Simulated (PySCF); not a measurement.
# Frequency calculation of GeCl₂

System: GeCl₂.
Method: RKS PBE0-D4/def2-TZVP, density fitting (PySCF 2.14.0).

The geometry comes from this level: PBE0-D4/def2-TZVP.

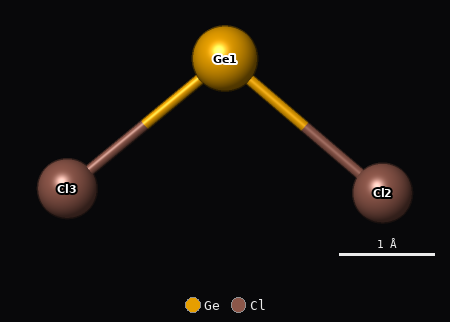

**Figure 1.** The structure as given in the input (ball-and-stick view, seen on its broad side; atoms are numbered from 1 in the order of the input). Sticks mark near contacts. Bond lengths as drawn: Cl–Ge 2.18 Å.

The input
```python
import json, numpy as np
from pyscf import gto, scf, dft, mp, cc
EV, BOHR = 27.211386245988, 0.529177210903
mol = gto.M(atom="""
Ge -1.339141 -0.025572 0.392968
Cl -0.111475 0.072907 2.193573
Cl -0.970238 1.962212 -0.426705
""", basis="def2-tzvp", charge=0, spin=0, max_memory=7225, verbose=0)
def mean_field(mol, dm=None):
    mf = dft.RKS(mol, xc="pbe0").density_fit()
    mf.conv_tol = 1e-9; mf.grids.level = 4
    mf.kernel(dm0=dm)
    if not mf.converged: mf = mf.newton().run(mf.mo_coeff, mf.mo_occ)
    assert mf.converged
    return mf
def d4(mol):
    from pyscf.dispersion.dftd4 import DFTD4Dispersion
    real = gto.M(atom=[(mol.atom_pure_symbol(i), mol.atom_coord(i)) for i in range(3)], unit='B', charge=mol.charge, spin=None, basis='def2-svp', verbose=0)
    r = DFTD4Dispersion(real, xc="pbe0", atm=True).get_dispersion(grad=True); return r["energy"], r["gradient"]
def energy_and_gradient(mol, dm=None):
    mf = mean_field(mol, dm); e, g = d4(mol)
    return mf, (mf.e_tot + e) * EV, (mf.nuc_grad_method().kernel()[:3] + g) * EV / BOHR
out = {}
from pyscf.hessian import thermo
mf = mean_field(mol); n = mol.natm; h = mf.Hessian().kernel(); x0 = mol.atom_coords()
for i in range(n):
    for a in range(3):
        g = []
        for s in (1, -1):
            x = x0.copy(); x[i, a] += s * 0.005; g.append(d4(mol.set_geom_(x, unit='B', inplace=False))[1])
        h[i, :, a, :] += (g[0] - g[1]) / 0.01
for i in range(n): h[i, i] -= h[i].sum(0)  # translational sum rule: the analytic Hessian lacks the grid's response
w = thermo.harmonic_analysis(mol, h, imaginary_freq=False)['freq_wavenumber']; r = w[w > 0] * 1.239842e-4; T = [298.15, 498.15, 698.15, 898.15]
print("Vibrations: " + " ".join(f"{a:.2f}" for a in w) + f" cm⁻¹, zero-point energy {r.sum() / 2:.6f} eV")
A = [r.sum() / 2 + 8.617333e-5 * t * np.log(1 - np.exp(-r / 8.617333e-5 / t)).sum() for t in T]
out.update(energy=(mf.e_tot + d4(mol)[0]) * EV, converged=True, hessian=(h.transpose(0, 2, 1, 3).reshape(3 * n, -1) * EV / BOHR**2).round(5).tolist(), temperatures=T, free_energy=A)
out['s2'] = mf.spin_square()[0]; out['nelec'] = mol.nelec
print(f"Total energy {out['energy']:.6f} eV, <S^2> {out['s2']:.4f}")
json.dump(out, open("out.json", "w"), default=float)
```

Run as:
```bash
OMP_NUM_THREADS=4 python run.py
```

Output
```
Vibrations: 157.55 388.04 408.98 cm⁻¹, zero-point energy 0.059176 eV
Total energy -81551.407562 eV, <S^2> 0.0000
```

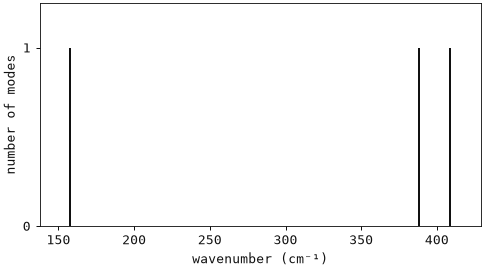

**Figure 2.** Harmonic vibrational wavenumbers from the force constants; neighbouring modes closer than 3 cm⁻¹ are counted in one stick. 3 modes from 158 to 409 cm⁻¹, none imaginary.

Summary

| quantity | value |
| --- | --- |
| outcome | converged |
| total energy | −81551.4076 eV |
| hardware | 4 threads of Intel Xeon, 31 GiB of memory available, shared host |
| wall time | 26 s (CPU time 76 s) |
| peak memory | 1.7 GiB |
